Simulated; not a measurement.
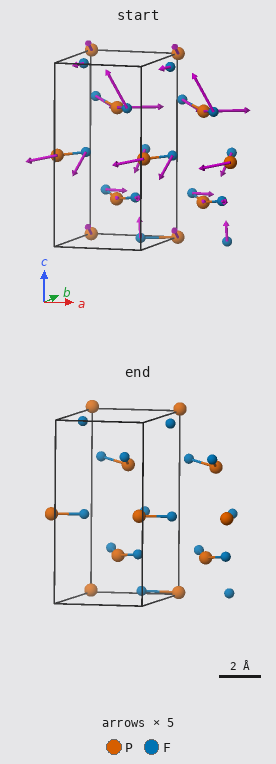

The structure of solid PF₂ (a generated structure, set up in P1) (coarse preliminary run) before (top) and after (bottom) a relaxation, at one scale. The purple arrows give the displacements (the part carried along by the change of the cell is left out), magnified 5 times.

Style: ball-and-stick. Shown: the cell of the calculation, reduced to other axes, repeated 2 × 1 × 1 with one cell outlined, slightly off an axis. Lengths and directions refer to the drawn axes.

All numbers below come from an electronic-structure code, DFT PBE+D3(BJ), scalar-relativistic, plane waves, PAW. Settings: plane-wave cutoff 420 eV; k-point mesh 6 × 6 × 4; occupations gaussian; smearing width 0.2 eV; no spin polarisation; cell and atoms relaxed; force threshold 0.025 eV/Å; at most 60 steps.

> Summarise the run.

The run was cut off at its time limit before the relaxation converged, so the last structure is only a point on the way. The largest move relative to the cell is that of a P atom, 0.50 Å along [1 1 0]. By element the largest moves are P 0.50 Å, F 0.45 Å. The drawn cell changes at constant volume: a 4.620 → 4.662 Å (+0.9 %), b 4.643 → 4.601 Å (−0.9 %), c 9.227 → 9.243 Å (+0.2 %), α 89.8° → 91.3°, β 89.0° → 87.7°, γ 88.8° → 87.6°. Among the contacts that change: F–P 1.647 → 1.828 Å, F–P 1.474 → 1.647 Å, F–P 1.958 → 1.866 Å, F–P 1.773 → 1.704 Å. Bond angles that change, for instance: F–P–F 153.3° → 118.0°, F–P–F 164.2° → 152.9°, F–P–F 164.2° → 155.8°. The space group stays P1 (No. 1). The energy falls by 2.034 eV per cell of the calculation in 3 geometry steps. Largest force component: 5.5 eV/Å at the start, 1.9 eV/Å at the end. The pressure goes from 1.43 to −2.44 GPa. The run took 5.7 min on 1 thread of Intel(R) Xeon(R) Processor @ 2.70GHz (shared host), peak memory 0.77 GiB.
